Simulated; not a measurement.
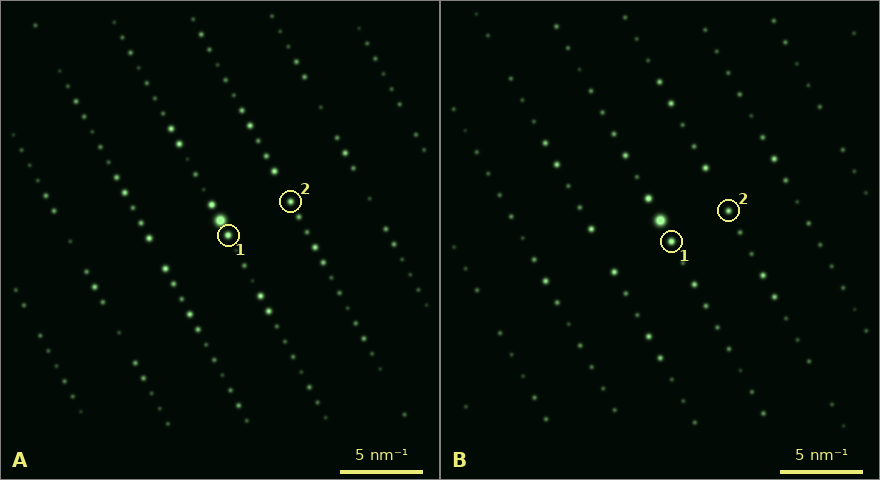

Kinematic electron diffraction patterns (200 kV, B = 0.5 Å², same scale) along [1-10] of the run's own cell, for the start and the end of one relaxation of OsBr with DFT PBE, scalar-relativistic, plane waves, PAW. k mesh 10×16×8. The start is a generated model structure, and the relaxation ends in the nearest stationary point of its symmetry, not necessarily the ground state. Spot 1 is 0 0 -1 and spot 2 is 1 1 -1 in both.

Start structure:

```
CELL_PARAMETERS angstrom
4.67615 0.00000 0.00000
0.00000 2.98394 0.00000
0.00000 0.00000 6.68489
ATOMIC_POSITIONS crystal
Os 0.75000 0.00000 0.55477
Os 0.25000 0.00000 0.44523
Br 0.75000 0.50000 0.22270
Br 0.25000 0.50000 0.77730
```

Question: Which pattern belongs to the start structure, and which to the relaxed one?

Answer: B is the start: its cell gives d(1) = 6.685 Å, d(2) = 2.354 Å and an angle of 69.4°. A is the relaxed structure, with d(1) = 9.451 Å (+41.4 %), d(2) = 2.230 Å (-5.3 %) and 76.4°.

Question: Name reflections whose intensity changes strongly on relaxation.

Answer: 2 2 -4 fades out of sight; 1 1 -9 comes into sight; 0 0 4 goes from 12 to 0.25 % of the strongest spot; 0 0 5 goes from 5.9 to 57 % of the strongest spot; 0 0 6 goes from 6.5 to 48 % of the strongest spot.

Question: What did the relaxation do to the structure and the energy?

Answer: The volume changed by +7.6 % to 25.09 Å³ an atom; with the mean shift removed, the atoms moved by up to 0.24 Å relative to the cell; the space group stayed Pmma (No. 51); the free energy fell by 690 meV an atom. Relaxed cell: a = 3.480 Å, b = 3.052 Å, c = 9.451 Å, α = 90.00°, β = 90.00°, γ = 90.00°.

Run time: the PBE cell relaxation behind this (4 atoms in its input) took 12 min on one thread of Arm Neoverse V2, with a peak memory of 0.77 GiB. Command: `dft run input.yaml --threads 1 --pin off --max-ram 2560MiB --backend cpu --events-out ev --progress --plain --runs-dir out`. The host was shared, and the program was a development build.
